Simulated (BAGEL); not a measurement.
# HF/3-21G (density fitting with qzvpp-jkfit) run of C2H4BFSi (SMILES C#C[SiH2]BF)

What is the vertical singlet–triplet gap of C2H4BFSi at HF/3-21G (density fitting with qzvpp-jkfit)? 

Program for the calculation: BAGEL 1.2.2.

5 further runs of the same task are left out: 3 that didn't finish, 2 set aside as unsound or not needed.

## (1) Starting point

C2H4BFSi has 9 atoms, charge 0, and is taken as a singlet. SMILES: `C#C[SiH2]BF`. The shape is that of a GFN2-xTB optimisation. This is one conformer, not always the lowest.

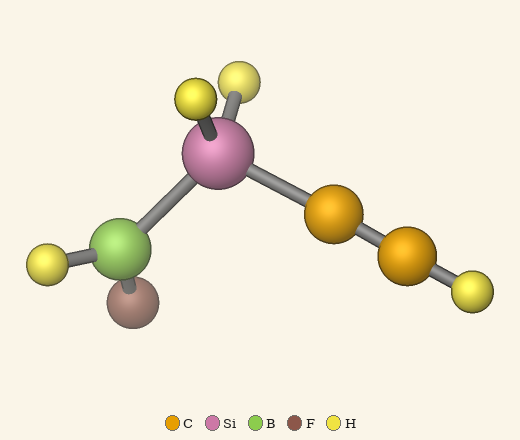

Viewed from a chosen angle; carbon amber, silicon pink, boron green, fluorine brown, hydrogen yellow.

## (2) A single-point energy at HF/3-21G (density fitting with qzvpp-jkfit)

Contents of job.json:

```json
{ "bagel" : [

{
  "title" : "molecule",
  "basis" : "3-21g",
  "df_basis" : "qzvpp-jkfit",
  "angstrom" : true,
  "geometry" : [
    { "atom" : "C", "xyz" : [      -1.185180,       1.450590,       1.616630 ] },
    { "atom" : "C", "xyz" : [      -0.573450,       0.562470,       1.083680 ] },
    { "atom" : "Si", "xyz" : [       0.384770,      -0.768240,       0.212960 ] },
    { "atom" : "B", "xyz" : [       0.622910,      -0.288140,      -1.692960 ] },
    { "atom" : "F", "xyz" : [      -0.428090,      -0.126020,      -2.466990 ] },
    { "atom" : "H", "xyz" : [      -1.732370,       2.212000,       2.095500 ] },
    { "atom" : "H", "xyz" : [      -0.379720,      -2.010490,       0.428350 ] },
    { "atom" : "H", "xyz" : [       1.639540,      -0.904290,       0.972840 ] },
    { "atom" : "H", "xyz" : [       1.651590,      -0.127870,      -2.250000 ] }
  ]
},

{
  "title" : "hf"
},

{
  "title" : "print",
  "file" : "orbitals.molden",
  "orbitals" : true
}

]}
```

On the command line:

```bash
$ BAGEL_NUM_THREADS=1 BAGEL job.json > job.out
```

The log of the run:

```text
* using 1 threads per process

  ===============================================================
  ===============================================================

  *** Geometry ***

  { "atom" : "C", "xyz" : [     -2.239666,      2.741218,      3.054988 ] },
  { "atom" : "C", "xyz" : [     -1.083663,      1.062914,      2.047858 ] },
  { "atom" : "Si", "xyz" : [      0.727110,     -1.451763,      0.402436 ] },
  { "atom" : "B", "xyz" : [      1.177129,     -0.544506,     -3.199231 ] },
  { "atom" : "F", "xyz" : [     -0.808973,     -0.238143,     -4.661935 ] },
  { "atom" : "H", "xyz" : [     -3.273705,      4.180074,      3.959921 ] },
  { "atom" : "H", "xyz" : [     -0.717567,     -3.799275,      0.809464 ] },
  { "atom" : "H", "xyz" : [      3.098282,     -1.708860,      1.838401 ] },
  { "atom" : "H", "xyz" : [      3.121053,     -0.241639,     -4.251884 ] },

  Number of auxiliary basis functions:      502

  Since a DF basis is specified, we compute 2- and 3-index integrals:
    o Being stored without compression. Storage requirement is 0.013 GB

  Number of basis functions:       57
  Number of electrons      :       44

    * METHOD: MOLECULE                             0.16

  *** RHF ***

  === Nuclear Repulsion ===
   173.0412812961

      * DIIS with orbital gradients will be used.

  === RHF iteration (3-21g) ===
      0       -488.32528644          0.02096465           0.04
      1       -488.43057299          0.01152725           0.03
      2       -488.45866181          0.00186408           0.03
      3       -488.45999796          0.00043603           0.03
      4       -488.46006734          0.00012984           0.03
      5       -488.46007278          0.00005419           0.03
      6       -488.46007382          0.00001497           0.03
      7       -488.46007403          0.00000510           0.04
      8       -488.46007406          0.00000234           0.03
      9       -488.46007406          0.00000125           0.03
     10       -488.46007407          0.00000041           0.03
     11       -488.46007407          0.00000019           0.03
     12       -488.46007407          0.00000009           0.03
     13       -488.46007407          0.00000004           0.03
     14       -488.46007407          0.00000002           0.04
     15       -488.46007407          0.00000001           0.03
    * SCF iteration converged.

    * Permanent dipole moment:
           (   -0.252939,    -0.041670,    -0.075128) a.u.

    * METHOD: HF                                   0.65

    * METHOD: PRINT                                0.01

  ===============================================================
```

Wall time 0.99 s (1 thread of Arm Neoverse V2, shared host); peak memory 0.091 GiB.

## (3) The triplet at the same level

Contents of calc.json:

```json
{ "bagel" : [

{
  "title" : "molecule",
  "basis" : "3-21g",
  "df_basis" : "qzvpp-jkfit",
  "angstrom" : "true",
  "geometry" : [
    { "atom" : "C", "xyz" : [   -1.185180,    1.450590,    1.616630 ] },
    { "atom" : "C", "xyz" : [   -0.573450,    0.562470,    1.083680 ] },
    { "atom" : "Si", "xyz" : [    0.384770,   -0.768240,    0.212960 ] },
    { "atom" : "B", "xyz" : [    0.622910,   -0.288140,   -1.692960 ] },
    { "atom" : "F", "xyz" : [   -0.428090,   -0.126020,   -2.466990 ] },
    { "atom" : "H", "xyz" : [   -1.732370,    2.212000,    2.095500 ] },
    { "atom" : "H", "xyz" : [   -0.379720,   -2.010490,    0.428350 ] },
    { "atom" : "H", "xyz" : [    1.639540,   -0.904290,    0.972840 ] },
    { "atom" : "H", "xyz" : [    1.651590,   -0.127870,   -2.250000 ] }
  ]
},
{
  "title" : "uhf",
  "nopen" : 2
},
{
  "title" : "print",
  "file" : "orbitals.molden",
  "orbitals" : "true"
}

]}
```

On the command line:

```bash
$ BAGEL_NUM_THREADS=1 BAGEL calc.json > calc.out
```

The log of the run:

```text
* using 1 threads per process

  ===============================================================
  ===============================================================

  *** Geometry ***

  { "atom" : "C", "xyz" : [     -2.239666,      2.741218,      3.054988 ] },
  { "atom" : "C", "xyz" : [     -1.083663,      1.062914,      2.047858 ] },
  { "atom" : "Si", "xyz" : [      0.727110,     -1.451763,      0.402436 ] },
  { "atom" : "B", "xyz" : [      1.177129,     -0.544506,     -3.199231 ] },
  { "atom" : "F", "xyz" : [     -0.808973,     -0.238143,     -4.661935 ] },
  { "atom" : "H", "xyz" : [     -3.273705,      4.180074,      3.959921 ] },
  { "atom" : "H", "xyz" : [     -0.717567,     -3.799275,      0.809464 ] },
  { "atom" : "H", "xyz" : [      3.098282,     -1.708860,      1.838401 ] },
  { "atom" : "H", "xyz" : [      3.121053,     -0.241639,     -4.251884 ] },

  Number of auxiliary basis functions:      502

  Since a DF basis is specified, we compute 2- and 3-index integrals:
    o Being stored without compression. Storage requirement is 0.013 GB

  Number of basis functions:       57
  Number of electrons      :       44

    * METHOD: MOLECULE                             0.16

  *** Open-shell HF ***

  === Nuclear Repulsion ===
   173.0412812961

      * DIIS with orbital gradients will be used.

  === UHF iteration (3-21g) ===
      0       -488.13289579          0.04056233           0.07
      1       -488.24655163          0.02379779           0.07
      2       -488.27529087          0.01410842           0.07
      3       -488.28780088          0.00191346           0.07
      4       -488.28968597          0.00113153           0.07
      5       -488.29036798          0.00059389           0.07
      6       -488.29066573          0.00031840           0.07
      7       -488.29074285          0.00014942           0.07
      8       -488.29078497          0.00008143           0.07
      9       -488.29081322          0.00005037           0.07
[... 17 lines of this table left out ...]
     27       -488.29097969          0.00000003           0.07
     28       -488.29097969          0.00000002           0.07
     29       -488.29097969          0.00000001           0.07
     30       -488.29097969          0.00000001           0.07
    * SCF iteration converged.

    * S^2 (UHF) is 2.0663

    * Permanent dipole moment:
           (   -0.137428,    -0.046596,    -0.927994) a.u.

    * METHOD: UHF                                  2.32

    * METHOD: PRINT                                0.01

  ===============================================================
```

Run time: 2.6 s. Hardware: 1 thread of Arm Neoverse V2, shared host; peak memory 0.091 GiB.

## (4) Results

At HF/3-21G (density fitting with qzvpp-jkfit):

| quantity | value |
| --- | --- |
| singlet: total energy | -488.46007 Eh |
| singlet: dipole moment | 0.68 D |
| singlet: HOMO energy | -10.64 eV |
| singlet: LUMO energy | 1.86 eV |
| singlet: HOMO–LUMO gap | 12.49 eV |
| triplet: total energy | -488.29098 Eh |
| triplet: dipole moment | 2.39 D |
| triplet: ⟨S²⟩ | 2.066 |
| vertical energy of the triplet above the singlet | 4.601 eV |

**Reading.** At this shape the triplet lies 4.60 eV (444 kJ/mol) above the singlet.
